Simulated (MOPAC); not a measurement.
# BSiH5TeO2 (SMILES BO[SiH](O)[TeH]): an attempt with MOPAC

Wanted: a single-point energy of BSiH5TeO2.

The calculation is run with MOPAC 23.2.5.

1 further run of the same task is left out (set aside as unsound or not needed).

### 1 Starting point

BSiH5TeO2: 10 atoms, total charge 0, spin state singlet. As SMILES, `BO[SiH](O)[TeH]`. The shape comes from a force field and isn't a relaxed structure. This is one conformer, not always the lowest.

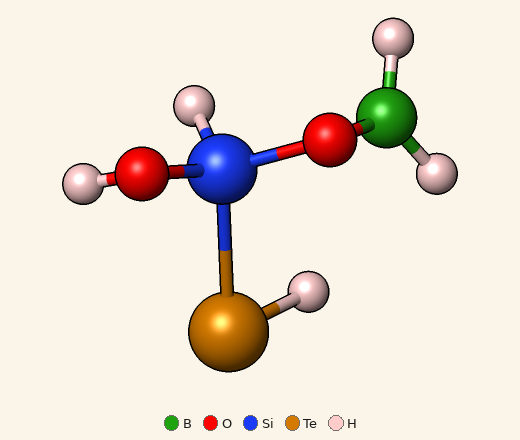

Viewed from a chosen angle; boron green, oxygen red, silicon blue, tellurium orange, hydrogen pink.

### 2 The run

Input file input.mop:

```
PM6 1SCF MULLIK BONDS EPS=2.37 AM1 ITRY=57 THREADS=1 AUX(PRECISION=6)
energy of BH5O2SiTe
BO[SiH](O)[TeH]
B     0.000000  0    0.000000  0    0.000000  0   0   0   0
O     1.396623  1    0.000000  0    0.000000  0   1   0   0
Si    1.731435  1  105.266250  1    0.000000  0   2   1   0
O     1.748625  1  107.101410  1 -167.964330  1   3   2   1
Te    2.510223  1  109.690670  1   77.352550  1   3   2   1
H     1.218171  1  124.126850  1  -92.358380  1   1   2   3
H     1.202898  1  114.110260  1  176.307080  1   1   6   2
H     1.402413  1  112.066390  1  -44.314240  1   3   2   1
H     0.963395  1  102.577340  1   50.943000  1   4   3   8
H     1.738334  1   88.910180  1   57.655950  1   5   3   8
```

The run is started by

```bash
$ mopac input.mop
```

input.out:

```text
MOPAC v23.2.5
AM1 CALCULATION RESULTS

 *  AM1        - The AM1 Hamiltonian to be used
 *  PM6        - The PM6 Hamiltonian to be used
 *  EPS=2.37   - USE COSMO IMPLICIT SOLVATION MODEL
 *  1SCF       - DO 1 SCF AND THEN STOP
 *  THREADS=1  - MULTI-THREADING NOT USED
 *  ITRY=      - DO A MAXIMUM OF    57 ITERATIONS FOR SCF
 *  AUX        - OUTPUT AUXILIARY INFORMATION
 *  BONDS      - FINAL BOND-ORDER MATRIX TO BE PRINTED
 *  MULLIK     - THE MULLIKEN ANALYSIS TO BE PERFORMED

           ONLY ONE OF MNDO, MNDOD, AM1, PM3, RM1, PM6, PM7, PM8, AND INDO ALLOWED

          IMPOSSIBLE OPTION REQUESTED
 *
 *  Errors detected in keywords.  Job stopped here to avoid wasting time.
 *

 *                                                                            *
 *     Error and normal termination messages reported in this calculation     *
 *                                                                            *
 * IMPOSSIBLE OPTION REQUESTED                                                *
 * JOB ENDED NORMALLY                                                         *
 *                                                                            *

 TOTAL JOB TIME:             0.00 SECONDS

 == MOPAC DONE ==
```

It took 0.02 s on 1 thread of Arm Neoverse N1, shared host.

### 3 Reading the log

The program refused the input.

The log says `IMPOSSIBLE OPTION REQUESTED`. Cause: the input asks for two things that clash.
